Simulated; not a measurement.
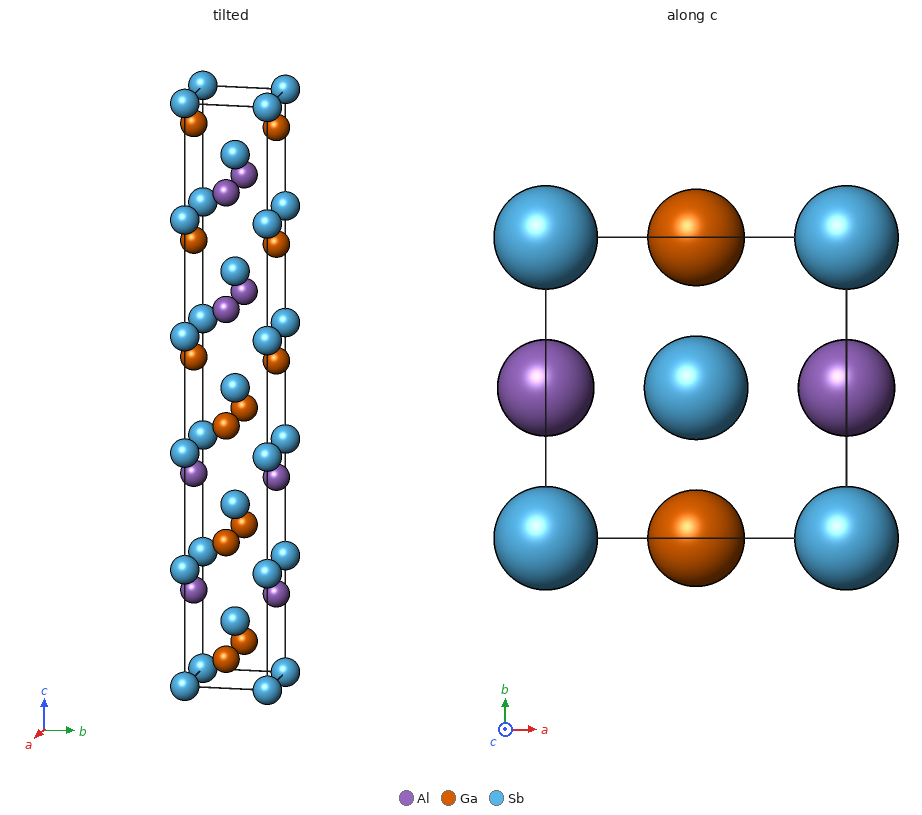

Structure drawing (spheres-only), viewed slightly off an axis and along the c axis. The parallelepiped is the conventional unit cell.

Al2Ga3Sb5, space group I-4m2 (No. 119), a = 4.398 Å, b = 4.398 Å, c = 31.085 Å, α = 90.00°, β = 90.00°, γ = 90.00°. The structure was taken from a structure type filled with these elements by a generator (whether the compound takes this form wasn't checked). Earlier steps of the study, as a rule a relaxation of our own, may have changed the cell and positions, so they can lie some per cent off the listed ones. A calculation with the program used it as input.

This one geometry was computed with an electronic-structure code (DFT, plane waves, PAW) at three levels of theory: LDA, PBE and r2SCAN.

Q: Which level gives the highest pressure at this volume, and what does that say about its equilibrium volume?

A: Highest: PBE (0.0 GPa), which points to the largest equilibrium volume. Lowest, with the smallest volume: LDA (-3.4 GPa). Levels within 0.5 GPa of each other can't be told apart.

Q: How does the band gap change with the level of theory?

A: LDA: a gap of 0.06 eV, direct; PBE: a gap of 0.24 eV, direct; r2SCAN: a gap of 0.64 eV, direct.

Q: Collect the results in a table.

A:
| level | cutoff (eV) | k-mesh of the run's cell | gap (eV) | pressure (GPa) |
| --- | --- | --- | --- | --- |
| LDA | 420 | 12×12×12 | 0.06 | -3.4 |
| PBE | 420 | 12×12×12 | 0.24 | 0.0 |
| r2SCAN | 500 | 12×12×12 | 0.64 | -1.6 |

Gaps are taken on the k-mesh, the band path or extra points of each run.

Wall-clock times with 10 atoms in the input: PBE single point, 5.4 min; LDA single point, 7.4 min; r2SCAN single point, 8.5 min. They ran on 4 threads of Intel Xeon Platinum 8488C (Sapphire Rapids). Launch command: `dft run input.yaml --threads 4 --pin off --max-ram 8192MiB --backend cpu --events-out ev --progress --plain --runs-dir out`. This isn't a like-for-like benchmark. The hosts were shared, so the times are rough. The program was a development build.
